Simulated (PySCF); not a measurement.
OF2 (charge +1): geometry relaxation

The run: geometry relaxation of OF2, charge +1, multiplicity 2. Method and program: HF/6-31G*, UHF (PySCF 2.14.0).

The geometry comes from this level: GFN2-xTB symmetrised. Figures and captions count atoms from 1; the log counts them from 0 in places.

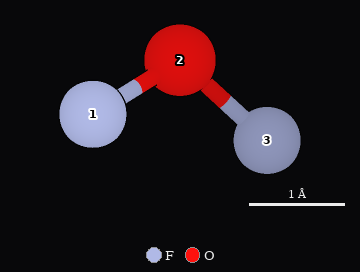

The input geometry (ball-and-stick view, seen at a tilt; atoms are numbered from 1 in the order of the input).

### Input file (input.py)
```python
import numpy
from pyscf import gto, scf, symm
from pyscf.hessian import thermo
from pyscf.geomopt.geometric_solver import kernel as optimise

molecule = gto.Mole()
molecule.atom = [
    ('F', (0.928337, -0.272482, 0.481898)),
    ('O', (0.000671, 0.511847, 0.056422)),
    ('F', (-0.928903, -0.158567, -0.529413)),
]
molecule.charge = 1
molecule.max_memory = 1860
molecule.spin = 1
molecule.basis = '6-31g*'
molecule.verbose = 3
molecule.build()

mf = scf.UHF(molecule)
mf.conv_tol = 1e-10
converged, mol_eq = optimise(mf, maxsteps=80)
print('converged:', converged)
print(mol_eq.tostring())

mf.reset(mol_eq)
molecule = mol_eq
mf.kernel()
e_final = mf.e_tot
print(f'total energy: {e_final:.8f} hartree')
hess = mf.Hessian().kernel()
modes = thermo.harmonic_analysis(molecule, hess)
print('frequencies (1/cm)', numpy.round(modes['freq_wavenumber'], 1))
symm.geom.TOLERANCE = 1e-3  # for the symmetry number
th = thermo.thermo(mf, modes['freq_au'], 298.15, 101325)
thermo.dump_thermo(molecule, th)
```

Launch command:
```bash
OMP_NUM_THREADS=1 python input.py
```

### Log
```
#|     Arguments passed to driver run_optimizer():      |#
customengine              <pyscf.geomopt.geometric_solver.PySCFEngine object>
maxiter                   80
----------------------------------------------------------
Custom engine selected.
Bonds will be generated from interatomic distances less than 1.20 times sum of covalent radii
9 internal coordinates being used (instead of 9 Cartesians)
Internal coordinate system (atoms numbered from 1):
Distance 1-2
Distance 2-3
Angle 1-2-3
Translation-X 1-3
Translation-Y 1-3
Translation-Z 1-3
Rotation-A 1-3
Rotation-B 1-3
Rotation-C 1-3
<class 'geometric.internal.Distance'> : 2
<class 'geometric.internal.Angle'> : 1
<class 'geometric.internal.TranslationX'> : 1
<class 'geometric.internal.TranslationY'> : 1
<class 'geometric.internal.TranslationZ'> : 1
<class 'geometric.internal.RotationA'> : 1
<class 'geometric.internal.RotationB'> : 1
<class 'geometric.internal.RotationC'> : 1
> ===== Optimization Info: ====
> Job type: Energy minimization
> Maximum number of optimization cycles: 80
> Initial / maximum trust radius (Angstrom): 0.100 / 0.300
> Convergence Criteria:
> Will converge when all 5 criteria are reached:
>  |Delta-E| < 1.00e-06
>  RMS-Grad  < 3.00e-04
>  Max-Grad  < 4.50e-04
>  RMS-Disp  < 1.20e-03
>  Max-Disp  < 1.80e-03
> === End Optimization Info ===

Geometry optimization cycle 1
Cartesian coordinates (Angstrom)
 Atom        New coordinates             dX        dY        dZ
   F   0.928337  -0.272482   0.481898    0.000000  0.000000 -0.000000
   O   0.000671   0.511847   0.056422    0.000000  0.000000  0.000000
   F  -0.928903  -0.158567  -0.529413    0.000000  0.000000  0.000000

WARN: Mole.unit (angstrom) is changed to Bohr

WARN: HOMO -0.289286614464156 >= LUMO -0.289286614464156

converged SCF energy = -272.990109750532  <S^2> = 0.78270537  2S+1 = 2.0324422
--------------- UHF_Scanner gradients ---------------
         x                y                z
0 F     0.0057862832     0.0073011947     0.0039891785
1 O    -0.0000201605    -0.0153110412    -0.0016878078
2 F    -0.0057661227     0.0080098465    -0.0023013706
----------------------------------------------
cycle 1: E = -272.990109751  dE = -272.99  norm(grad) = 0.02104
Step    0 : Gradient = 1.215e-02/1.540e-02 (rms/max) Energy = -272.9901097505
Hessian Eigenvalues: 5.00000e-02 5.00000e-02 5.00000e-02 ... 2.50000e-01 7.08907e-01 7.08908e-01

Geometry optimization cycle 2
Cartesian coordinates (Angstrom)
 Atom        New coordinates             dX        dY        dZ
   F   0.895200  -0.287201   0.462020   -0.033137 -0.014719 -0.019878
   O   0.000715   0.545348   0.060115    0.000044  0.033501  0.003693
   F  -0.895810  -0.177349  -0.513227    0.033093 -0.018782  0.016186
converged SCF energy = -272.990474707787  <S^2> = 0.78183277  2S+1 = 2.0315834
--------------- UHF_Scanner gradients ---------------
         x                y                z
0 F    -0.0069008201    -0.0031575189    -0.0041497870
1 O     0.0000093207     0.0071609415     0.0007893244
2 F     0.0068914994    -0.0040034226     0.0033604626
----------------------------------------------
cycle 2: E = -272.990474708  dE = -0.000364957  norm(grad) = 0.014196
Step    1 : Displace = 3.897e-02/4.135e-02 (rms/max) Trust = 1.000e-01 (=) Grad = 8.196e-03/8.649e-03 (rms/max) E (change) = -272.9904747078 (-3.650e-04) Quality = 0.303
Hessian Eigenvalues: 5.00000e-02 5.00000e-02 5.00000e-02 ... 4.26642e-01 7.08908e-01 7.31761e-01

Geometry optimization cycle 3
Cartesian coordinates (Angstrom)
 Atom        New coordinates             dX        dY        dZ
   F   0.910559  -0.281353   0.471126    0.015359  0.005848  0.009107
   O   0.000697   0.531769   0.058618   -0.000018 -0.013578 -0.001497
   F  -0.911151  -0.169618  -0.520837   -0.015341  0.007731 -0.007610
converged SCF energy = -272.990843465074  <S^2> = 0.78294045  2S+1 = 2.0326736
--------------- UHF_Scanner gradients ---------------
         x                y                z
0 F     0.0001242176     0.0004956652     0.0001227535
1 O    -0.0000013877    -0.0010065200    -0.0001109878
2 F    -0.0001228299     0.0005108548    -0.0000117657
----------------------------------------------
cycle 3: E = -272.990843465  dE = -0.000368757  norm(grad) = 0.0012561
Step    2 : Displace = 1.725e-02/1.879e-02 (rms/max) Trust = 1.000e-01 (=) Grad = 7.252e-04/1.013e-03 (rms/max) E (change) = -272.9908434651 (-3.688e-04) Quality = 0.919
Hessian Eigenvalues: 5.00000e-02 5.00000e-02 5.00000e-02 ... 4.56720e-01 7.08908e-01 7.25134e-01

Geometry optimization cycle 4
Cartesian coordinates (Angstrom)
 Atom        New coordinates             dX        dY        dZ
   F   0.909829  -0.281801   0.470675   -0.000729 -0.000448 -0.000451
   O   0.000699   0.532754   0.058727    0.000001  0.000985  0.000109
   F  -0.910423  -0.170155  -0.520495    0.000728 -0.000537  0.000343
converged SCF energy = -272.990845266484  <S^2> = 0.78307254  2S+1 = 2.0328035
--------------- UHF_Scanner gradients ---------------
         x                y                z
0 F    -0.0000856730     0.0001155054    -0.0000345776
1 O    -0.0000002850    -0.0002204997    -0.0000243038
2 F     0.0000859581     0.0001049943     0.0000588814
----------------------------------------------
cycle 4: E = -272.990845266  dE = -1.80141e-06  norm(grad) = 0.000304906
Step    3 : Displace = 9.751e-04/9.905e-04 (rms/max) Trust = 1.414e-01 (+) Grad = 1.760e-04/2.218e-04 (rms/max) E (change) = -272.9908452665 (-1.801e-06) Quality = 1.096
Hessian Eigenvalues: 5.00000e-02 5.00000e-02 5.00000e-02 ... 3.99983e-01 7.08908e-01 7.48626e-01

Geometry optimization cycle 5
Cartesian coordinates (Angstrom)
 Atom        New coordinates             dX        dY        dZ
   F   0.909832  -0.281872   0.470669    0.000002 -0.000070 -0.000006
   O   0.000699   0.532895   0.058742    0.000000  0.000141  0.000015
   F  -0.910425  -0.170225  -0.520504   -0.000002 -0.000071 -0.000009
converged SCF energy = -272.990845322834  <S^2> = 0.78315448  2S+1 = 2.0328841
--------------- UHF_Scanner gradients ---------------
         x                y                z
0 F    -0.0000423491     0.0000295709    -0.0000201062
1 O    -0.0000000843    -0.0000539571    -0.0000059552
2 F     0.0000424334     0.0000243862     0.0000260615
----------------------------------------------
cycle 5: E = -272.990845323  dE = -5.63495e-08  norm(grad) = 9.53596e-05
```

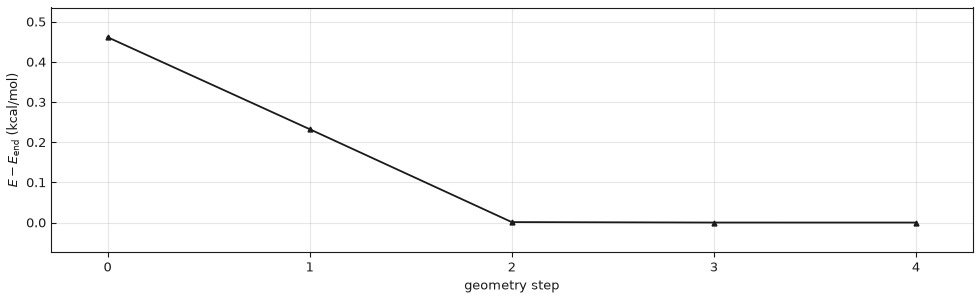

Progress of the relaxation, step by step (steps are counted from 0).

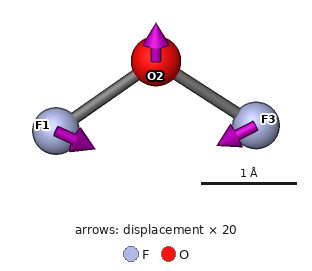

The starting structure with the displacements as pink arrows, magnified 20 times (ball-and-stick view, seen at a tilt). The two geometries are laid on each other by the best rigid fit. The largest moves after the best rigid fit, 0.024 Å, are those of F1 and F3. Largest moves by element: F 0.024 Å, O 0.021 Å. Among the angles that change: F1–O2–F3 110.7° → 107.3°. Over 4 geometry steps the energy falls by 0.46 kcal/mol. Largest force component: 0.79 eV/Å at the start, 0.0028 eV/Å at the end. (Atoms are counted from 1 in the order of the input.)

```
Step    4 : Displace = 1.002e-04/1.417e-04 (rms/max) Trust = 2.000e-01 (+) Grad = 5.506e-05/5.545e-05 (rms/max) E (change) = -272.9908453228 (-5.635e-08) Quality = 1.251
Hessian Eigenvalues: 5.00000e-02 5.00000e-02 5.00000e-02 ... 3.99983e-01 7.08908e-01 7.48626e-01
Converged! =D

converged: True
F           0.90983157       -0.28187151        0.47066883
O           0.00069858        0.53289485        0.05874213
F          -0.91042516       -0.17022534       -0.52050396

WARN: HOMO -0.290511352997862 >= LUMO -0.290511352997862

converged SCF energy = -272.99084532284  <S^2> = 0.78315857  2S+1 = 2.0328882
total energy: -272.99084532 hartree
frequencies (1/cm) [ 598.6 1017.8 1057.8]
temperature 298.1500 [K]
pressure 101325.00 [Pa]
Rotational constants [GHz] 76.99678 12.34900 10.64218
Symmetry number 2
Zero-point energy (ZPE) 0.00609 [Eh]   15995.370 [J/mol]
                           tot       elec      trans        rot        vib
Entropy [J/mol/K]       248.883      5.763    158.494     82.060      2.565
Cv [J/mol/K]             32.102      0.000     12.472     12.472      7.158
Cp [J/mol/K]             40.416      0.000     20.786     12.472      7.158
Internal energy [J/mol]                      3718.434   3718.434  16584.861
Internal energy [Eh]   -272.98170  -272.99085
Enthalpy [J/mol]                             6197.391   3718.434  16584.861
Enthalpy [Eh]          -272.98075
Gibbs free energy [J/mol]                  -41057.663 -20747.868  15820.048
Gibbs free energy [Eh] -273.00901
```

### Trajectory as extended XYZ (Å, eV, eV/Å), 5 frames, from step=0 to step=4
```
3
Properties=species:S:1:pos:R:3:forces:R:3 step=0 energy=-7428.43932
F     0.9283   -0.2725    0.4819   -0.2975  -0.3754  -0.2051
O     0.0007    0.5118    0.0564    0.0010   0.7873   0.0868
F    -0.9289   -0.1586   -0.5294    0.2965  -0.4119   0.1183
3
Properties=species:S:1:pos:R:3:forces:R:3 step=1 energy=-7428.44925
F     0.8952   -0.2872    0.4620    0.3549   0.1624   0.2134
O     0.0007    0.5453    0.0601   -0.0005  -0.3682  -0.0406
F    -0.8958   -0.1773   -0.5132   -0.3544   0.2059  -0.1728
3
Properties=species:S:1:pos:R:3:forces:R:3 step=2 energy=-7428.45928
F     0.9106   -0.2814    0.4711   -0.0064  -0.0255  -0.0063
O     0.0007    0.5318    0.0586    0.0001   0.0518   0.0057
F    -0.9112   -0.1696   -0.5208    0.0063  -0.0263   0.0006
3
Properties=species:S:1:pos:R:3:forces:R:3 step=3 energy=-7428.45933
F     0.9098   -0.2818    0.4707    0.0044  -0.0059   0.0018
O     0.0007    0.5328    0.0587    0.0000   0.0113   0.0013
F    -0.9104   -0.1702   -0.5205   -0.0044  -0.0054  -0.0030
3
Properties=species:S:1:pos:R:3:forces:R:3 step=4 energy=-7428.45933
F     0.9098   -0.2819    0.4707    0.0022  -0.0015   0.0010
O     0.0007    0.5329    0.0587    0.0000   0.0028   0.0003
F    -0.9104   -0.1702   -0.5205   -0.0022  -0.0013  -0.0013
```

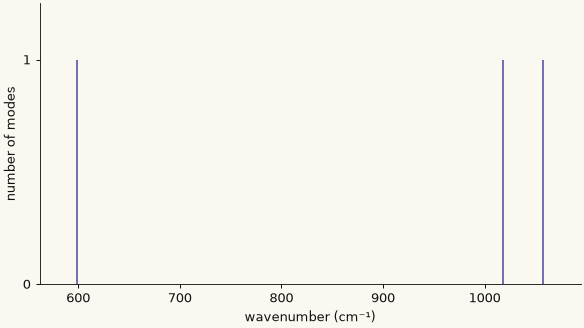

Harmonic vibrational wavenumbers from the force constants; neighbouring modes closer than 3 cm⁻¹ are counted in one stick. 3 modes from 599 to 1058 cm⁻¹, none imaginary.

### Summary

```tsv
quantity	value
outcome	converged
total energy	−272.990845 hartree
basis functions	42
⟨S²⟩	0.783
zero-point energy	0.006092 hartree
wavenumbers, lowest and highest	599 and 1058 cm⁻¹
hardware	1 thread of Arm Neoverse V1, 24 GiB of memory available, shared host
wall time	7.8 s
peak memory	0.14 GiB
```

### Notes

The record of the run, not the program, notes: dipole of an ion depends on the origin.
